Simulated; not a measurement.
A series of calculations on SiH$_{4}$O and related structures

**1. Relaxation**

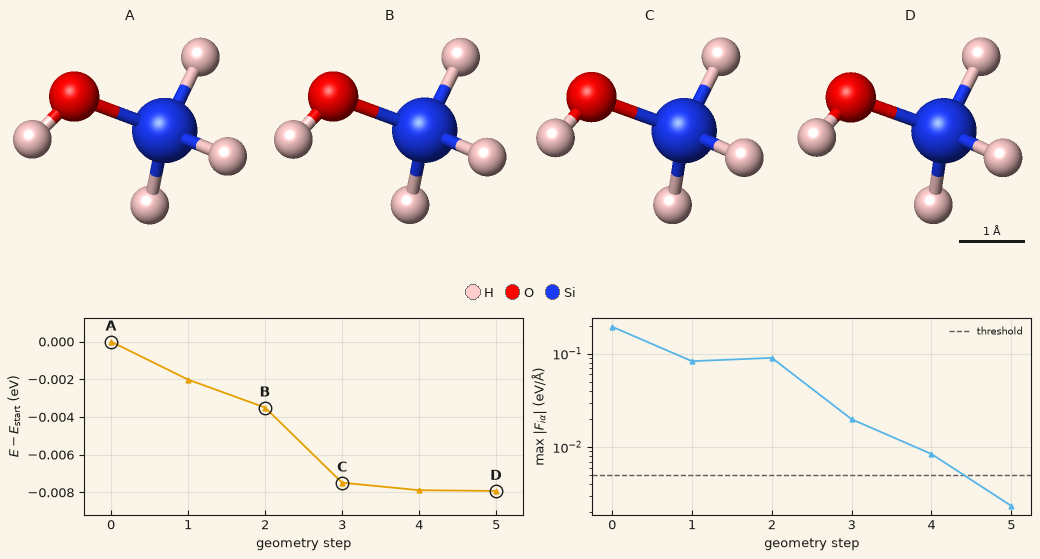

Frames of a relaxation of SiH₄O, marked on the history of the run. Style: ball-and-stick. Shown at a tilt.

These are results of RKS PBE0-D4/def2-TZVP, not measurements.

The input:
```yaml
crystal:
  periodic: [false, false, false]
  atoms:
    - {symbol: H, position_ang: [-1.029210, 1.208098, -1.374129]}
    - {symbol: O, position_ang: [-1.001690, 0.999725, -0.439609]}
    - {symbol: Si, position_ang: [-1.886963, -0.299090, 0.069423]}
    - {symbol: H, position_ang: [-1.890917, -1.385350, -0.945018]}
    - {symbol: H, position_ang: [-1.265097, -0.768935, 1.329506]}
    - {symbol: H, position_ang: [-3.296130, 0.093993, 0.341725]}
basis:
  gaussian: {orbitals: def2-TZVP}
hamiltonian: {xc: pbe0, dispersion: d4}
relax: {f_tol: 0.005, max_steps: 200}
```

Launched with:
```bash
dft run in.yaml --threads 8 --pin off --events-out ev --progress --plain --max-ram 19148MiB
```

> Describe the path.

After 5 geometry steps the energy has fallen by 0.008 eV. Largest force component: 0.2 eV/Å at the start, 0.0023 eV/Å at the end. The largest move after the best rigid fit is that of H1, 0.17 Å. By element the largest moves are H 0.17 Å, O 0.13 Å, Si 0.03 Å. Some distances before and after: O2–Si3 1.652 → 1.648 Å. Among other motions, groups turn about O2–Si3 by about 25°. Cost: 1.3 s on 8 threads of Intel Xeon 6975P-C, with other jobs on the host. From step 0 to 2: O2 moves most (0.04 Å), energy −0.003 eV. From step 2 to 3: H1 moves most (0.10 Å), energy −0.004 eV. From step 3 to 5: H1 moves most (0.04 Å), energy 0.000 eV.

| step | E − E(0), eV | largest force component, eV/Å |
| --- | --- | --- |
| 0 | 0.0000 | 0.1951 |
| 1 | -0.0020 | 0.0833 |
| 2 | -0.0035 | 0.0904 |
| 3 | -0.0075 | 0.0199 |
| 4 | -0.0079 | 0.0084 |
| 5 | -0.0079 | 0.0023 |

**2. Relaxation**

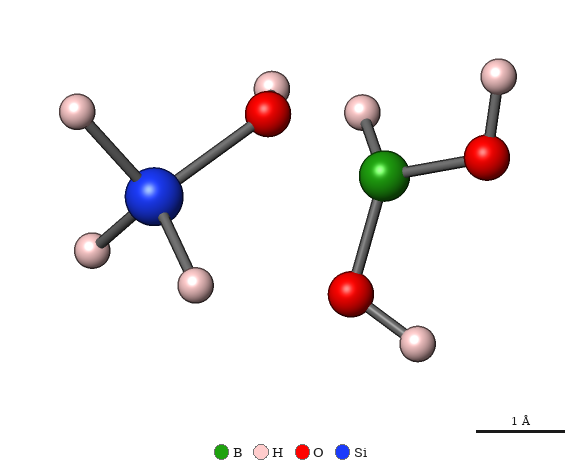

BSiH7O3 (started from a transition state, displaced along its imaginary mode), before the relaxation. A ball-and-stick model, seen at a tilt.

Computed with an electronic-structure code, RKS PBE0-D4/def2-TZVP.

Input file:
```yaml
crystal:
  periodic: [false, false, false]
  atoms:
    - {symbol: B, position_ang: [1.169015, 0.205825, -0.185382]}
    - {symbol: H, position_ang: [1.259608, 0.723237, -1.264983]}
    - {symbol: O, position_ang: [1.851758, 0.763410, 0.911711]}
    - {symbol: O, position_ang: [1.066343, -1.206134, -0.177937]}
    - {symbol: H, position_ang: [-0.128288, 0.907346, -0.879269]}
    - {symbol: O, position_ang: [-0.477284, 0.733786, -0.141131]}
    - {symbol: Si, position_ang: [-1.785268, -0.366544, 0.074680]}
    - {symbol: H, position_ang: [1.763522, 1.717562, 0.943509]}
    - {symbol: H, position_ang: [1.775907, -1.582183, 0.341743]}
    - {symbol: H, position_ang: [-1.835606, -1.274794, -1.082416]}
    - {symbol: H, position_ang: [-1.663152, -1.109638, 1.348198]}
    - {symbol: H, position_ang: [-2.996654, 0.488328, 0.111078]}
basis:
  gaussian: {orbitals: def2-TZVP}
hamiltonian: {xc: pbe0, dispersion: d4}
relax: {f_tol: 0.005, max_steps: 200}
```

Command:
```bash
dft run in.yaml --threads 8 --pin off --events-out ev --progress --plain --max-ram 19148MiB
```

Where does the relaxation end?

Answer. After 23 accepted moves (26 points after the start) the energy has fallen by 37.8 kcal/mol. The largest force component goes from 10 to 0.0048 eV/Å. The line search rejected the trial steps at points 7, 17, 23 of the run, counted from 0. H5 moves most after the best rigid fit: 1.07 Å. Largest moves by element: H 1.07 Å, O 0.67 Å, B 0.57 Å, Si 0.12 Å. Some distances before and after: B1–H5 1.630 → 3.202 Å, B1–O6 1.729 → 2.885 Å, B1–Si7 3.020 → 3.652 Å, H5–O6 0.835 → 0.958 Å. Among the angles between lasting bonds that change: H5–O6–Si7 124.1° → 117.1°, O6–Si7–H12 104.8° → 110.9°, O6–Si7–H11 111.5° → 106.6°. The run took 29 s on 8 threads of Intel Xeon 6975P-C, with other jobs on the host.

The structure at the end:

```xyz
12

B     1.7349    0.1209   -0.1548
H     1.9175    0.8084   -1.1183
O     1.8887    0.5833    1.1174
O     1.4203   -1.1865   -0.3457
H    -1.0149    1.1837   -1.4057
O    -0.9984    0.9902   -0.4677
Si   -1.8870   -0.3025    0.0510
H     2.0756    1.5222    1.1552
H     1.3193   -1.6553    0.4890
H    -1.8760   -1.4047   -0.9461
H    -1.2797   -0.7508    1.3259
H    -3.3003    0.0914    0.2997
```

The end point in the same view:

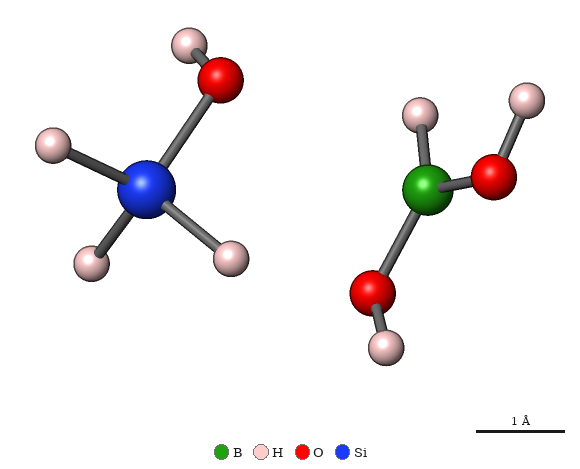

**3. Reaction**

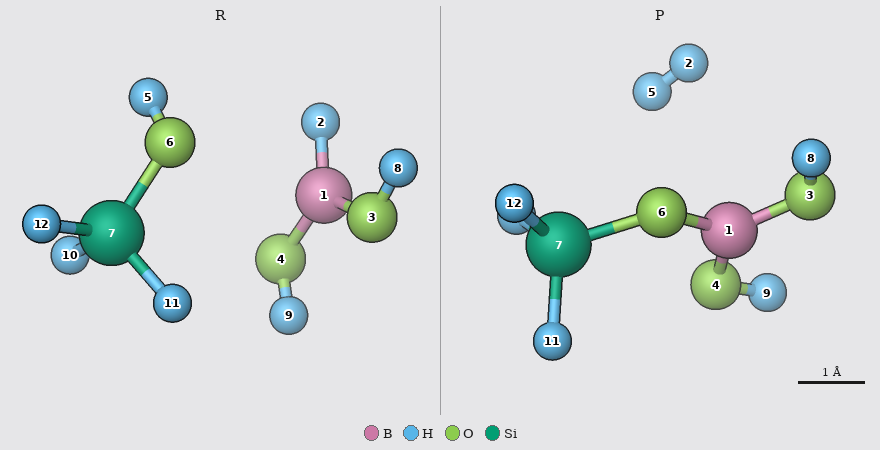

Reactant (R) and product (P) of one elementary step of BSiH$_{7}$O$_{3}$. A ball-and-stick model, seen at a tilt.

Stationary points at PBE0-D4/def2-TZVP, single-point energies with CCSD(T)/CBS (def2-TZVPP where no basis is named). The energies are electronic, without zero-point or thermal terms, and both ends are the relaxed geometries reached downhill from the saddle, with any fragments still in contact. CCSD(T)/CBS stands for a frozen-core estimate: MP2 correlation extrapolated from def2-TZVPP and def2-QZVPP, CCSD(T) minus MP2 from the smaller set.

R:
```xyz
12

B     1.7359    0.1188   -0.1439
H     1.9255    0.8028   -1.1086
O     1.8820    0.5854    1.1277
O     1.4214   -1.1890   -0.3324
H    -1.0046    1.1798   -1.4163
O    -0.9944    0.9895   -0.4776
Si   -1.8876   -0.3006    0.0397
H     2.0694    1.5243    1.1634
H     1.3145   -1.6548    0.5032
H    -1.8712   -1.4062   -0.9534
H    -1.2890   -0.7451    1.3201
H    -3.3021    0.0955    0.2778
```

P:
```xyz
12

B     0.8285    0.0309    0.6149
H     1.1193    1.1275   -2.2750
O     1.8518    0.8746    0.9416
O     1.1015   -1.2531    0.2420
H     0.7112    0.5178   -2.4129
O    -0.4687    0.4529    0.6600
Si   -1.8617   -0.3504    0.2816
H     1.5354    1.7469    1.1860
H     2.0420   -1.4437    0.2395
H    -1.8423   -0.7919   -1.1356
H    -2.0487   -1.5251    1.1690
H    -2.9684    0.6138    0.4888
```

**What is the transition state like, and how high is the barrier?**

Counted by bonded pieces, R holds BH₃O₂ + SiH₄O and P holds H₂ + SiBH₅O₃. From R over the saddle to P, bonds form: B1–O6 (2.89 → 1.60 → 1.36 Å), H2–H5 (2.97 → 1.07 → 0.75 Å). Bonds break: B1–H2 (1.20 → 1.40 → 3.10 Å), H5–O6 (0.96 → 1.18 → 3.29 Å). The saddle has one imaginary mode, 1393i cm⁻¹. The end P keeps a soft imaginary mode of 21i cm⁻¹, so it isn't quite a minimum. With CCSD(T)/CBS the barrier is 33.8 kcal/mol from R and 57.6 kcal/mol from P, and P lies 23.8 kcal/mol below R.

Saddle geometry:

```xyz
12

B     1.0315    0.1815   -0.0664
H     1.1581    0.7752   -1.3231
O     1.8594    0.7714    0.8702
O     1.0663   -1.1996   -0.1857
H     0.1368    0.9103   -1.0198
O    -0.4864    0.6916   -0.0371
Si   -1.7848   -0.3638    0.0903
H     1.7458    1.7185    0.9536
H     1.7823   -1.5758    0.3302
H    -1.8354   -1.2721   -1.0787
H    -1.6749   -1.1246    1.3540
H    -2.9988    0.4876    0.1123
```

The saddle point in the same view, with dashed sticks for the bonds that form or break:

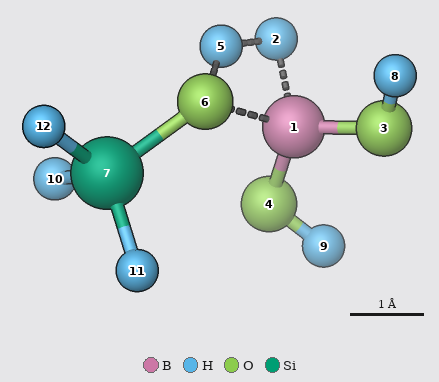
